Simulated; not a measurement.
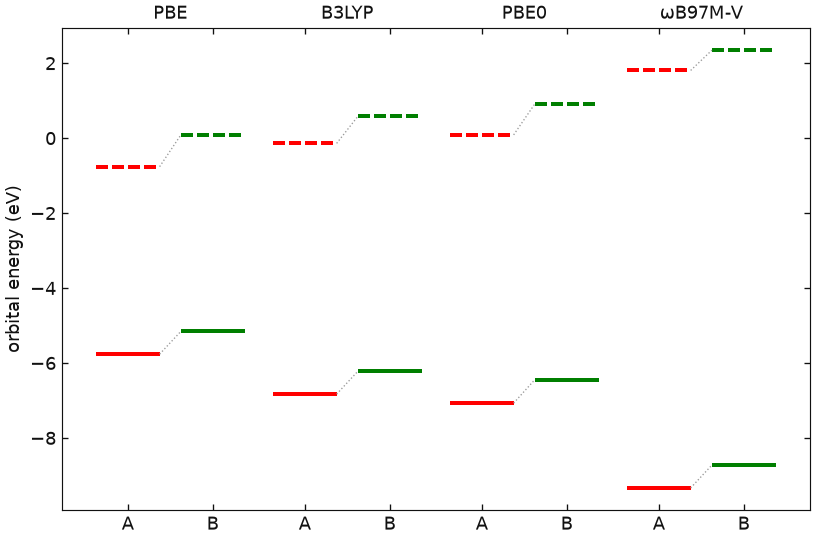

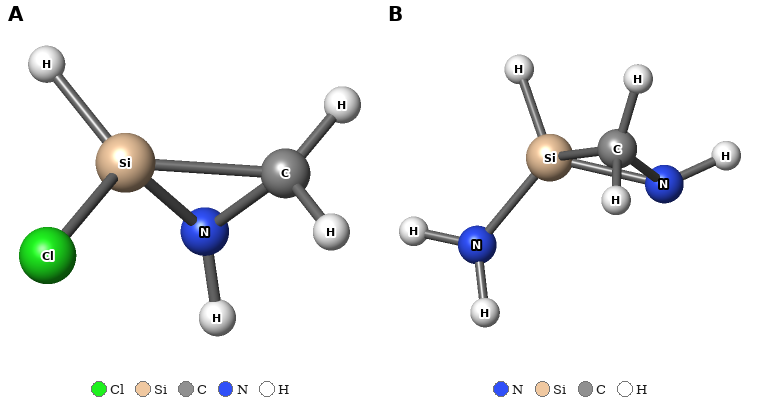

One change: A, CH₄ClNSi (SMILES Cl[Si@H]1CN1), becomes B, CH₆N₂Si (SMILES N[Si@H]1CN1). Cl on Si is replaced by NH₂. HOMO (solid) and LUMO (dashed) computed in def2-TZVPP at PBE0-D4/def2-TZVP geometries, both minima by their frequencies, gas phase. Empty levels above zero depend strongly on the basis.

Q: What does the change do to HOMO and LUMO?

A: PBE: the HOMO rises by 0.61 eV, the LUMO rises by 0.85 eV, and the separation goes from 5.00 to 5.24 eV. B3LYP: the HOMO rises by 0.61 eV, the LUMO rises by 0.72 eV, and the separation goes from 6.69 to 6.80 eV. PBE0: the HOMO rises by 0.63 eV, the LUMO rises by 0.83 eV, and the separation goes from 7.16 to 7.36 eV. ωB97M-V: the HOMO rises by 0.61 eV, the LUMO rises by 0.54 eV, and the separation goes from 11.14 to 11.07 eV.

Q: Do the functionals agree on the effect?

A: They agree on the direction for both levels; the HOMO shift lies between 0.61 and 0.63 eV and the LUMO shift between 0.54 and 0.85 eV, while the separations themselves differ by up to 6.1 eV between functionals.
